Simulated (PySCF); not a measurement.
NMR shielding calculation of C3H11GaOS

- system: C3H11GaOS
- method: GIAO X3LYP/def2-SVP NMR shielding, non-relativistic, gas phase (PySCF 2.14.0)

Some settings of this run were made unusual or wrong on purpose. The geometry comes from this level: GFN2-xTB. Figures and captions count atoms from 1; the log counts them from 0 in places.

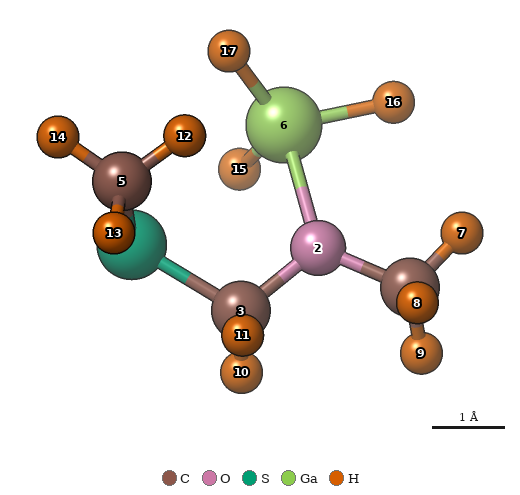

Figure 1. The structure as given in the input (ball-and-stick view, seen at a tilt; atoms are numbered from 1 in the order of the input). Sticks mark near contacts.

**The input**
```
{"job": {"kind": "nmr", "xc": "X3LYP", "basis": "def2-SVP", "pop": false, "scf": {"guess": "random", "max_cycle": 74}}, "charge": 0, "multiplicity": 1}
C      2.098081     0.415023     0.483959
O      0.729267     0.396155     0.118173
C      0.470796    -0.207144    -1.128595
S     -1.313724    -0.226412    -1.353936
C     -1.719247    -1.709233    -0.393812
Ga    -0.872108     1.574107     0.924960
H      2.149729     0.951398     1.431113
H      2.472255    -0.606487     0.609174
H      2.694708     0.937683    -0.269086
H      0.901684     0.378300    -1.949521
H      0.859698    -1.233238    -1.157106
H     -1.407922    -1.575703     0.641334
H     -1.242112    -2.573366    -0.847223
H     -2.798636    -1.813182    -0.439588
H     -1.169095     2.593569    -0.193238
H      0.101544     2.084905     2.032725
H     -1.961917     0.625655     1.480756
```

The first line tells a small driver script what to run in PySCF; the rest is the geometry in Å.

Machine: 1 CPU thread, shared host.

Launched with:
```bash
OMP_NUM_THREADS=1 python <driver script> task.json out
```

**Output**
```
start from random orthonormal orbitals
final grid: 128960 points
cycle   1  E = -2393.0807255187  dE = -1.475e+03  |g| = 8.901e+00  |ddm| = 1.478e+02
cycle   2  E = -2159.0677583714  dE =  2.340e+02  |g| = 1.699e+01  |ddm| = 4.954e+01
cycle   3  E = -2403.6121939768  dE = -2.445e+02  |g| = 1.101e+01  |ddm| = 3.923e+01
cycle   4  E = -2500.5286884976  dE = -9.692e+01  |g| = 6.182e+00  |ddm| = 2.385e+01
cycle   5  E = -2408.7086132870  dE =  9.182e+01  |g| = 1.381e+01  |ddm| = 3.404e+01
cycle   6  E = -2448.2908885315  dE = -3.958e+01  |g| = 1.007e+01  |ddm| = 2.181e+01
cycle   7  E = -2513.4511789660  dE = -6.516e+01  |g| = 3.964e+00  |ddm| = 1.913e+01
cycle   8  E = -2453.0299572037  dE =  6.042e+01  |g| = 1.022e+01  |ddm| = 2.659e+01
cycle   9  E = -2453.2073950533  dE = -1.774e-01  |g| = 1.023e+01  |ddm| = 8.012e-01
cycle  10  E = -2505.2111855620  dE = -5.200e+01  |g| = 4.487e+00  |ddm| = 2.767e+01
cycle  11  E = -2517.9697865157  dE = -1.276e+01  |g| = 1.231e+00  |ddm| = 1.065e+01
cycle  12  E = -2518.4103125321  dE = -4.405e-01  |g| = 4.807e-01  |ddm| = 2.293e+00
cycle  13  E = -2518.4395357259  dE = -2.922e-02  |g| = 3.405e-01  |ddm| = 8.050e-01
cycle  14  E = -2518.4649868788  dE = -2.545e-02  |g| = 8.320e-02  |ddm| = 3.354e-01
cycle  15  E = -2518.4665357631  dE = -1.549e-03  |g| = 1.710e-02  |ddm| = 1.064e-01
cycle  16  E = -2518.4665861655  dE = -5.040e-05  |g| = 1.136e-02  |ddm| = 2.855e-02
cycle  17  E = -2518.4666160250  dE = -2.986e-05  |g| = 1.989e-03  |ddm| = 1.091e-02
cycle  18  E = -2518.4666167539  dE = -7.290e-07  |g| = 7.512e-04  |ddm| = 2.375e-03
cycle  19  E = -2518.4666169046  dE = -1.507e-07  |g| = 1.396e-04  |ddm| = 9.666e-04
cycle  20  E = -2518.4666169102  dE = -5.564e-09  |g| = 2.223e-05  |ddm| = 1.832e-04
cycle  21  E = -2518.4666169103  dE = -1.460e-10  |g| = 6.760e-06  |ddm| = 3.757e-05
converged SCF energy = -2518.4666169103

GIAO shielding tensors (ppm)
atom      isotropic    diamagn.    paramagn.     s11        s22        s33       span
  0 C      136.343     242.020    -105.677    107.415    110.470    191.145     83.730
  1 O      306.958     396.160     -89.202    221.981    345.631    353.261    131.280
  2 C      112.679     246.403    -133.723     73.596    111.588    152.854     79.257
  3 S      525.642    1055.413    -529.771    347.866    489.814    739.247    391.381
  4 C      167.482     246.681     -79.199    149.577    161.538    191.330     41.753
  5 Ga    1588.924    2637.080   -1048.156   1530.065   1580.227   1656.479    126.414
  6 H       27.260      29.498      -2.238     21.851     26.578     33.352     11.501
  7 H       28.807      29.911      -1.103     24.654     26.222     35.546     10.892
  8 H       28.838      28.751       0.087     25.027     25.770     35.717     10.690
  9 H       27.650      30.845      -3.195     22.189     27.640     33.120     10.931
 10 H       27.961      32.503      -4.542     22.558     28.667     32.659     10.101
 11 H       29.196      31.927      -2.731     24.117     29.605     33.865      9.749
 12 H       29.923      30.204      -0.281     24.873     27.528     37.367     12.494
 13 H       30.004      29.364       0.639     25.514     26.544     37.953     12.439
 14 H       26.718      29.885      -3.168     19.514     23.920     36.719     17.205
 15 H       27.340      30.399      -3.059     20.245     24.618     37.158     16.913
 16 H       26.910      30.360      -3.450     19.509     25.373     35.848     16.338
```

**Outcome**

- outcome: converged
- total energy: −2518.466617 hartree
- HOMO: −6.31 eV
- LUMO: 0.37 eV
- dipole moment: 5.64 D
- isotropic shielding, C: 112.7 to 167.5 ppm
- isotropic shielding, O: 307.0 ppm
- isotropic shielding, S: 525.6 ppm
- isotropic shielding, Ga: 1588.9 ppm
- isotropic shielding, H: 26.7 to 30.0 ppm
- wall time: 31 s
- peak memory: 0.72 GiB

Some settings of this run were drawn to be unusual or wrong. It converged; results that depend on the unusual settings are not reference values. Spin–orbit coupling is left out, which matters for the heavy atoms.

Hardware used: one thread of Arm Neoverse V1. The machine was shared with other jobs.
